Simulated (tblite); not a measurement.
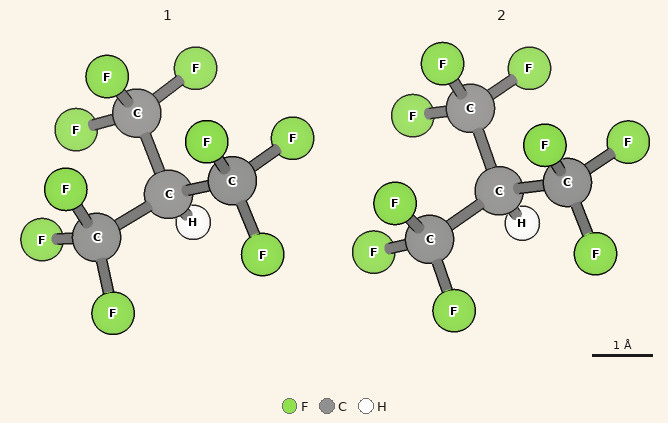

Two geometries of C₄HF₉, drawn at one scale. One is the start of a relaxation, the other its converged end. Style: ball-and-stick. Shown at a tilt.

All numbers below come from GFN2-xTB geometry optimisation, gas phase (tblite 0.8.0). 

**Which of the two is the end point?**

Structure 2 is the relaxed one. Over 33 geometry steps the energy falls by 30.5 kcal/mol. The largest move after the best rigid fit is that of an F atom, 0.29 Å. By element the largest moves are F 0.29 Å, H 0.10 Å, C 0.09 Å. Near-neighbour distances that change, for instance: C–F 1.405 → 1.327 Å, C–F 1.385 → 1.332 Å, C–C 1.501 → 1.543 Å, C–F 1.368 → 1.327 Å. Bond angles that change, for instance: C–C–C 104.7° → 110.8°, F–C–C 106.6° → 112.7°, F–C–C 105.2° → 110.9°.
